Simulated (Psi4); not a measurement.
Single-point calculation of C₂H₂ClSi

C₂H₂ClSi, multiplicity 2, SMILES [C]#C[SiH2]Cl, computed with PBE/def2-TZVP, UKS (Psi4 1.11).

The geometry comes from this level: PBE0-D4/def2-TZVP.

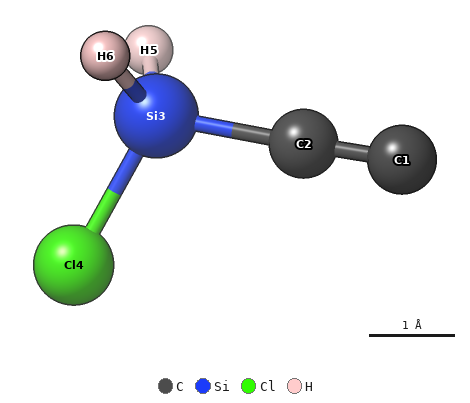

*The input geometry (ball-and-stick view, seen at a tilt; atoms are numbered from 1 in the order of the input).*

**Input file (job.dat)**
```
memory 1600 mb

molecule molecule1 {
  0 2
  C      0.868400    -2.059200     1.138400
  C      0.473000    -1.050800     0.595000
  Si    -0.084700     0.485400    -0.206000
  Cl    -1.795500     0.115200    -1.263900
  H      0.959500     0.950800    -1.141600
  H     -0.378700     1.494700     0.831900
  symmetry c1
}

set {
  basis def2-TZVP
  reference uks
  scf_type df
  soscf true
}

energy_value, wavefunction = energy("pbe", return_wfn=True)
```

Run on 1 thread of Intel Xeon (Granite Rapids), 16 GiB of memory available, shared host.

Command:
```bash
psi4 -i job.dat -o job.out -n 1
```

**Log**
```
Psi4 1.11 release

   => Loading Basis Set <=

    Name: DEF2-TZVP
    Role: ORBITAL
    Keyword: BASIS

         ---------------------------------------------------------
                                   SCF
                              UKS Reference
                        1 Threads,   1525 MiB Core
         ---------------------------------------------------------

  ==> Geometry <==

    Molecular point group: c1
    Full point group: C1

    Geometry (in Angstrom), charge = 0, multiplicity = 2:

       Center              X                  Y                   Z               Mass
    ------------   -----------------  -----------------  -----------------  -----------------
         C            1.413288681320    -1.865330004271     1.469686304880    12.000000000000
         C            1.017888681320    -0.856930004271     0.926286304880    12.000000000000
         SI           0.460188681320     0.679269995729     0.125286304880    27.976926534650
         CL          -1.250611318680     0.309069995729    -0.932613695120    34.968852682000
         H            1.504388681320     1.144669995729    -0.810313695120     1.007825032230
         H            0.166188681320     1.688569995729     1.163186304880     1.007825032230

  Running in c1 symmetry.

  Rotational constants: A =      0.40318  B =      0.08402  C =      0.07130 [cm^-1]
  Rotational constants: A =  12087.17873  B =   2518.90711  C =   2137.65689 [MHz]
  Nuclear repulsion =  166.882499206048323

  Charge       = 0
  Multiplicity = 2
  Electrons    = 45
  Nalpha       = 23
  Nbeta        = 22

  ==> Algorithm <==

  SCF Algorithm Type is DF.
  DIIS enabled.
  MOM disabled.
  Fractional occupation disabled.
  Guess Type is SAD.
  Energy threshold   = 1.00e-06
  Density threshold  = 1.00e-06
  Integral threshold = 1.00e-12

  ==> Primary Basis <==

  Basis Set: DEF2-TZVP
    Blend: DEF2-TZVP
    Number of shells: 56
    Number of basis functions: 148
    Number of Cartesian functions: 168
    Spherical Harmonics?: true
    Max angular momentum: 3

  ==> DFT Potential <==

   => LibXC <=

    Version 7.1.2

   => Composite Functional: PBE <=

    PBE GGA Exchange-Correlation Functional

    Deriv               =              1
    GGA                 =           TRUE
    Meta                =          FALSE

    Exchange Hybrid     =          FALSE
    MP2 Hybrid          =          FALSE

   => Exchange Functionals <=

    1.0000     XC_GGA_X_PBE

   => Correlation Functionals <=

    1.0000     XC_GGA_C_PBE

   => LibXC Density Thresholds  <==

    XC_GGA_C_PBE:  1.00E-12
    XC_GGA_X_PBE:  1.00E-15

   => Molecular Quadrature <=

    Radial Scheme          =       TREUTLER
    Pruning Scheme         =           NONE
    Nuclear Scheme         =       TREUTLER

    Blocking Scheme        =         OCTREE
    BS radius alpha        =              1
    Pruning alpha          =              1
    Radial Points          =             75
    Spherical Points       =            302
    Total Points           =         129545
    Total Blocks           =           1059
    Max Points             =            255
    Max Functions          =            144
    Weights Tolerance      =       1.00E-15

   => Loading Basis Set <=

    Name: (DEF2-TZVP AUX)
    Role: JKFIT
    Keyword: DF_BASIS_SCF

  ==> Integral Setup <==

  DFHelper Memory: AOs need 0.076 GiB; user supplied 0.696 GiB.
  SCF_SUBTYPE=INCORE selected. In-core MEM_DF algorithm will be used.
  Using in-core AOs.

  ==> MemDFJK: Density-Fitted J/K Matrices <==

    J tasked:                   Yes
    K tasked:                    No
    wK tasked:                   No
    Memory [MiB]:               712
    Algorithm:                 Core
    Schwarz Cutoff:           1E-12
    Mask sparsity (%):       3.1866
    Fitting Condition:        1E-10

   => Auxiliary Basis Set <=

  Basis Set: (DEF2-TZVP AUX)
    Blend: DEF2-UNIVERSAL-JKFIT
    Number of shells: 138
    Number of basis functions: 442
    Number of Cartesian functions: 528
    Spherical Harmonics?: true
    Max angular momentum: 4

  Cached 100.0% of DFT collocation blocks in 0.421 [GiB].

  Minimum eigenvalue in the overlap matrix is 6.9122333541E-05.
  Reciprocal condition number of the overlap matrix is 1.1789925584E-05.
    Using symmetric orthogonalization.

  ==> Pre-Iterations <==

  SCF Guess: Superposition of Atomic Densities via on-the-fly atomic UHF (no occupation information).

   -------------------------
    Irrep   Nso     Nmo
   -------------------------
     A        148     148
   -------------------------
    Total     148     148
   -------------------------

  ==> Iterations <==

                           Total Energy        Delta E     RMS |[F,P]|

   @DF-UKS iter SAD:  -826.14179371452690   -8.26142e+02   0.00000e+00
   @DF-UKS iter   1:  -825.82067249212571    3.21121e-01   6.74223e-03 ADIIS/DIIS
   @DF-UKS iter   2:  -815.56040528277015    1.02603e+01   2.04488e-02 ADIIS/DIIS
   @DF-UKS iter   3:  -826.28505590873783   -1.07247e+01   4.60639e-03 ADIIS/DIIS
   @DF-UKS iter   4:  -826.49780828212704   -2.12752e-01   2.33884e-03 SOKS, nmicro=5
   @DF-UKS iter   5:  -826.57092345926128   -7.31152e-02   5.85068e-04 SOKS, nmicro=5
   @DF-UKS iter   6:  -826.58379736501354   -1.28739e-02   1.94724e-04 SOKS, nmicro=5
   @DF-UKS iter   7:  -826.58448931804492   -6.91953e-04   1.04695e-05 SOKS, nmicro=5
   @DF-UKS iter   8:  -826.58449491455724   -5.59651e-06   3.12457e-06 SOKS, nmicro=5
   @DF-UKS iter   9:  -826.58449511611252   -2.01555e-07   5.07716e-07 SOKS, nmicro=conv
  Energy and wave function converged.

  ==> Post-Iterations <==

   Electrons on quadrature grid:
      Nalpha   =   23.0000040806 ; deviation = 4.081e-06
      Nbeta    =   22.0000040717 ; deviation = 4.072e-06
      Ntotal   =   45.0000081523 ; deviation = 8.152e-06

   @Spin Contamination Metric:   2.024080153E-02
   @S^2 Expected:                7.500000000E-01
   @S^2 Observed:                7.702408015E-01
   @S   Expected:                5.000000000E-01
   @S   Observed:                5.000000000E-01

    Orbital Energies [Eh]
    ---------------------

    Alpha Occupied:

       1A   -100.666797     2A    -65.457747     3A     -9.961602
       4A     -9.906599     5A     -9.182351     6A     -7.002802
       7A     -6.996951     8A     -6.996489     9A     -5.101819
      10A     -3.513924    11A     -3.511562    12A     -3.509841
      13A     -0.768843    14A     -0.709024    15A     -0.534040
      16A     -0.412891    17A     -0.368802    18A     -0.360279
      19A     -0.349828    20A     -0.301343    21A     -0.296384
      22A     -0.287590    23A     -0.281522

    Alpha Virtual:

      24A     -0.074160    25A     -0.057324    26A     -0.002407
      27A      0.011300    28A      0.027901    29A      0.063340
      30A      0.102274    31A      0.123602    32A      0.126622
      33A      0.136236    34A      0.153039    35A      0.172131
      36A      0.185856    37A      0.209215    38A      0.245618
      39A      0.246648    40A      0.249501    41A      0.250741
      42A      0.298259    43A      0.314271    44A      0.328252
      45A      0.332794    46A      0.345021    47A      0.374591
      48A      0.404658    49A      0.414810    50A      0.450051
      51A      0.470925    52A      0.516010    53A      0.526835
      54A      0.532257    55A      0.552396    56A      0.596579
      57A      0.597937    58A      0.600251    59A      0.688508
      60A      0.760601    61A      0.828013    62A      0.830677
      63A      0.837426    64A      0.857511    65A      0.863125
      66A      0.888182    67A      0.930375    68A      0.952875
      69A      1.000754    70A      1.013028    71A      1.024887
      72A      1.066483    73A      1.070802    74A      1.152317
      75A      1.192187    76A      1.206334    77A      1.209449
      78A      1.276778    79A      1.325484    80A      1.358317
      81A      1.363975    82A      1.434397    83A      1.477679
      84A      1.549011    85A      1.561396    86A      1.584004
      87A      1.584917    88A      1.608755    89A      1.663288
      90A      1.679610    91A      1.722682    92A      1.729171
      93A      1.785770    94A      1.808109    95A      1.879956
      96A      1.881649    97A      1.901918    98A      1.940322
      99A      1.988786   100A      1.991129   101A      2.015238
     102A      2.077289   103A      2.148312   104A      2.154234
     105A      2.160338   106A      2.210536   107A      2.226975
     108A      2.270333   109A      2.338070   110A      2.400328
     111A      2.401877   112A      2.437273   113A      2.459297
     114A      2.488536   115A      2.540411   116A      2.622418
     117A      2.682563   118A      2.733066   119A      2.765777
     120A      2.800641   121A      2.837014   122A      2.841900
     123A      2.871445   124A      2.877873   125A      2.941520
     126A      3.015417   127A      3.018982   128A      3.098173
     129A      3.123766   130A      3.449130   131A      3.454482
     132A      3.498225   133A      3.528072   134A      3.546682
     135A      4.448845   136A      4.454956   137A      4.543227
     138A      4.582904   139A      6.006794   140A      6.089321
     141A      6.470458   142A     10.546411   143A     10.548699
     144A     10.664912   145A     11.400317   146A     21.692412
     147A     22.354826   148A     24.650953

    Beta Occupied:

       1A   -100.666728     2A    -65.457599     3A     -9.943467
       4A     -9.905957     5A     -9.182292     6A     -7.002786
       7A     -6.996747     8A     -6.996450     9A     -5.101665
      10A     -3.513797    11A     -3.511184    12A     -3.509739
      13A     -0.768506    14A     -0.692640    15A     -0.529125
      16A     -0.402114    17A     -0.368261    18A     -0.360172
      19A     -0.302919    20A     -0.293859    21A     -0.276467
      22A     -0.271764

    Beta Virtual:

      23A     -0.234850    24A     -0.060046    25A     -0.038715
      26A     -0.001149    27A      0.014949    28A      0.031777
      29A      0.066726    30A      0.108689    31A      0.124679
      32A      0.129631    33A      0.137549    34A      0.174806
      35A      0.187247    36A      0.196164    37A      0.217592
      38A      0.249387    39A      0.252908    40A      0.260153
      41A      0.262278    42A      0.304850    43A      0.317538
      44A      0.332503    45A      0.335771    46A      0.346667
      47A      0.380466    48A      0.407011    49A      0.415299
      50A      0.449612    51A      0.470669    52A      0.521244
      53A      0.527479    54A      0.535897    55A      0.554563
      56A      0.601620    57A      0.607845    58A      0.609841
      59A      0.722146    60A      0.774956    61A      0.839226
      62A      0.842681    63A      0.869017    64A      0.876874
      65A      0.882764    66A      0.892621    67A      0.933543
      68A      0.955653    69A      1.006339    70A      1.028657
      71A      1.038836    72A      1.068572    73A      1.125245
      74A      1.159816    75A      1.209257    76A      1.214563
      77A      1.221065    78A      1.277556    79A      1.332096
      80A      1.370368    81A      1.376678    82A      1.436744
      83A      1.488593    84A      1.554936    85A      1.564499
      86A      1.589175    87A      1.593080    88A      1.615871
      89A      1.666976    90A      1.679936    91A      1.723079
      92A      1.729386    93A      1.798327    94A      1.820593
      95A      1.880253    96A      1.895504    97A      1.902836
      98A      1.941491    99A      1.990706   100A      2.008084
     101A      2.016117   102A      2.077787   103A      2.150116
     104A      2.156146   105A      2.160554   106A      2.211595
     107A      2.228700   108A      2.275922   109A      2.344233
     110A      2.405424   111A      2.412833   112A      2.448477
     113A      2.468923   114A      2.500288   115A      2.550512
     116A      2.629242   117A      2.697177   118A      2.753622
     119A      2.800758   120A      2.830469   121A      2.848324
     122A      2.853154   123A      2.914681   124A      2.921860
     125A      3.015966   126A      3.030277   127A      3.035842
     128A      3.135654   129A      3.161142   130A      3.510728
     131A      3.513882   132A      3.552028   133A      3.560285
     134A      3.574635   135A      4.481963   136A      4.488442
     137A      4.595512   138A      4.622390   139A      6.007078
     140A      6.089661   141A      6.471939   142A     10.546839
     143A     10.548770   144A     10.665085   145A     11.400812
     146A     21.715691   147A     22.362237   148A     24.651074

    Final Occupation by Irrep:
              A
    DOCC [    22 ]
    SOCC [     1 ]
    NA   [    23 ]
    NB   [    22 ]

  @DF-UKS Final Energy:  -826.58449511611252

   => Energetics <=

    Nuclear Repulsion Energy =            166.8824992060483225
    One-Electron Energy =               -1471.6674163039110681
    Two-Electron Energy =                 538.4447187253313132
    DFT Exchange-Correlation Energy =     -60.2442967435810601
    Empirical Dispersion Energy =           0.0000000000000000
    VV10 Nonlocal Energy =                  0.0000000000000000
    Total Energy =                       -826.5844951161125209

  UHF NO Occupations:
  HONO-2 :   21  A 1.9951984
  HONO-1 :   22  A 1.9951139
  HONO-0 :   23  A 1.0000000
  LUNO+0 :   24  A 0.0048861
  LUNO+1 :   25  A 0.0048016
  LUNO+2 :   26  A 0.0003637
  LUNO+3 :   27  A 0.0000853

Computation Completed

Properties will be evaluated at   0.000000,   0.000000,   0.000000 [a0]

Properties computed using the SCF density matrix

 Multipole Moments:

 ------------------------------------------------------------------------------------
     Multipole            Electronic (a.u.)      Nuclear  (a.u.)        Total (a.u.)
 ------------------------------------------------------------------------------------

 L = 1.  Multiply by 2.5417464519 to convert [e a0] to [Debye]
 Dipole X            :         -2.4996858            2.7209990            0.2213132
 Dipole Y            :         -2.1321110            2.3879521            0.2558410
 Dipole Z            :         -1.1071741            1.1872842            0.0801101
 Magnitude           :                                                    0.3476375

 ------------------------------------------------------------------------------------

	total time  =         31 seconds =       0.52 minutes

    Psi4 run time: 0:00:31.05
```

**Results in brief**

| quantity | value |
| --- | --- |
| outcome | converged |
| total energy | −826.584495 hartree |
| basis functions | 148 |
| ⟨S²⟩ | 0.770 |
| dipole moment | 0.88 D |
| wall time | 32 s |
| peak memory | 0.73 GiB |
